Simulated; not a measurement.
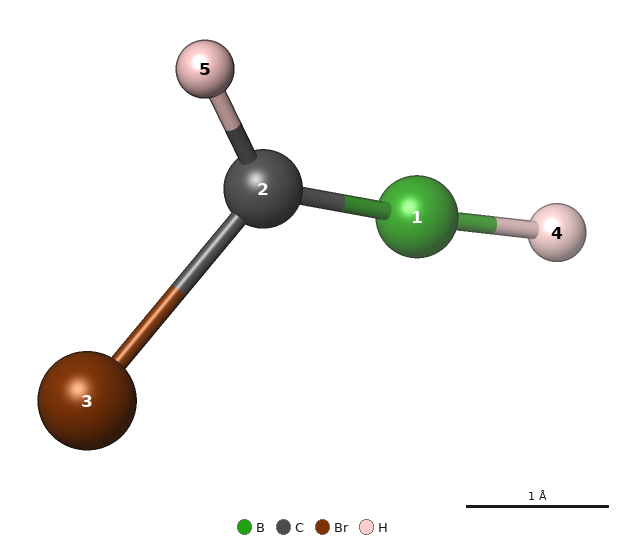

Source: calculation with the program.

Orthographic view. Depth is shown by fading: the farther an atom, the more it takes the colour of the background. Geometry: atoms displaced at random (about 0.05 Å) from a stationary point of GFN2-xTB.

Write a Z-matrix (Å, degrees) in the order of the atom numbers, with these reference atoms: 2 to 1; 3 to 2, 1; 4 to 1, 3, 2; 5 to 2, 1, 3.

```
B  
C    1   1.415
Br   2   1.971   1   118.0
H    1   1.205   3   147.3   2   173.5
H    2   1.098   1   135.7   3  -174.6
```

Run time: the CCSD(T)/def2-TZVPP run behind this (5 atoms in its input) took 54 s (wall time) on 4 threads (processor not recorded). The program was a development build.
